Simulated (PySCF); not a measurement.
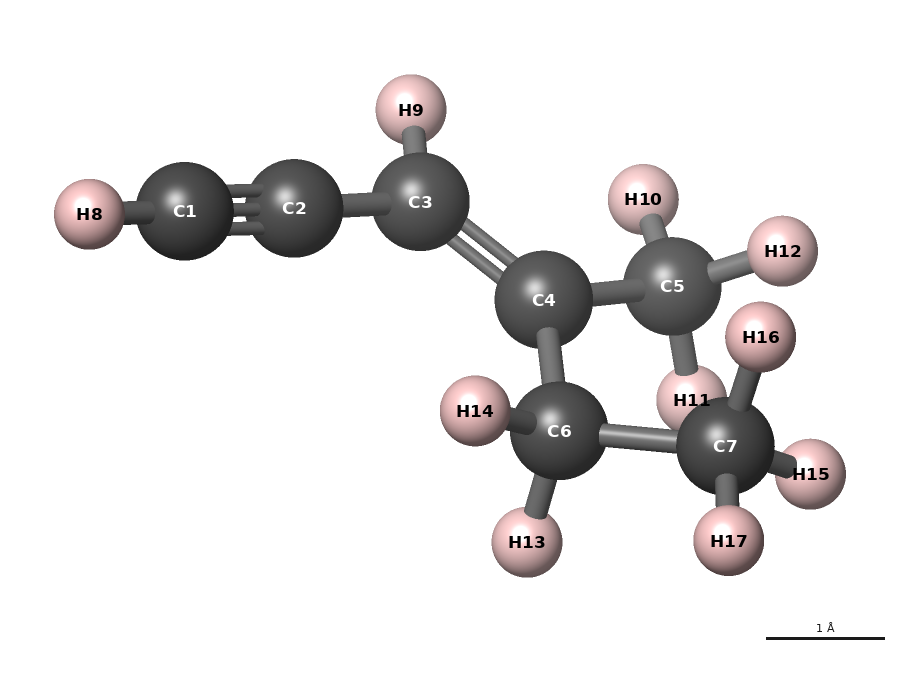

Geometry: an image of a reaction path computed with GFN2-xTB, not a minimum.

Q: Describe the coordination of atom 5.

A: C5 has 4 neighbours (C4 at 1.50, H10 at 1.09, H11 at 1.09, H12 at 1.09 Å); the arrangement is tetrahedral.

Q: What is the geometry at C7?

A: C7 has 4 neighbours (C6 at 1.53, H15 at 1.09, H16 at 1.09, H17 at 1.09 Å); the arrangement is tetrahedral.

Q: What is the geometry at C3?

A: C3 has 3 neighbours (C2 at 1.41, C4 at 1.34, H9 at 1.08 Å); the arrangement is trigonal planar.

Q: Describe the coordination of atom 6.

A: C6 has 4 neighbours (C4 at 1.50, C7 at 1.53, H13 at 1.10, H14 at 1.09 Å); the arrangement is tetrahedral.

Q: What is the dihedral angle C2–C3–C4–C5?

A: 179° in size, that is anti.

The PBE0/pcSseg-1 NMR shielding run behind this (17 atoms in its input) took 16 s of wall time on one thread of AMD EPYC 7R13, with a peak memory of 0.79 GiB. The host was shared with other jobs, which can slow a run.
